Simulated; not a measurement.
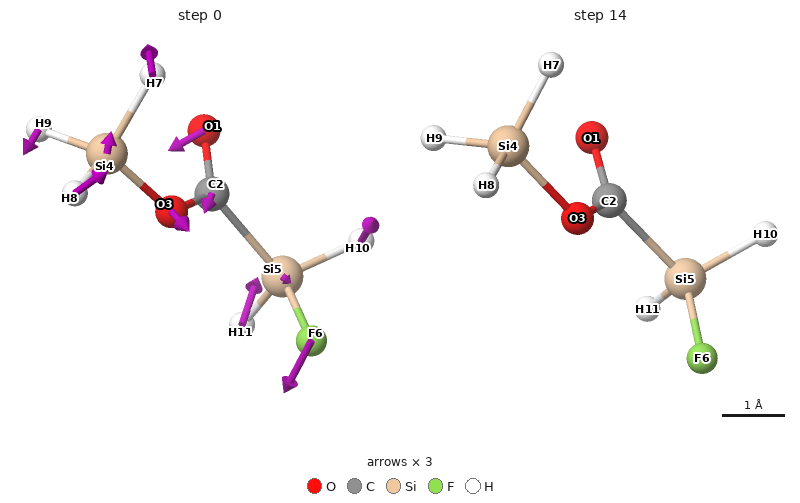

The structure of CH5FO2Si2 (coarse preliminary run) before (left) and after (right) a relaxation, at one scale. The purple arrows give the displacements, magnified 3 times.

Style: ball-and-stick. Shown from a free direction.

The start comes from a force field.

Theory: RKS PBE-D4/def2-SVP. Settings: force threshold 0.03 eV/Å; at most 200 steps.

> Describe what moved and what it gained.

The largest moves after the best rigid fit, 0.36 Å, are those of F6 and H10. Largest moves by element: F 0.36 Å, H 0.36 Å, O 0.23 Å, Si 0.12 Å, C 0.12 Å. Near-neighbour distances that change, for instance: O3–Si4 1.610 → 1.750 Å, Si4–H9 1.447 → 1.497 Å, O1–C2 1.176 → 1.223 Å, Si4–H8 1.456 → 1.495 Å. Among the angles between lasting bonds that change: C2–O3–Si4 127.4° → 116.6°, O3–Si4–H8 112.4° → 102.2°, C2–Si5–H11 112.9° → 107.1°. Among other motions, groups turn about C2–Si5 by about 20°. The energy falls by 49.5 kJ/mol in 14 geometry steps. The largest force component goes from 3.5 to 0.0067 eV/Å. The run took 17 s on 4 threads of Arm Neoverse V2, on a shared host.
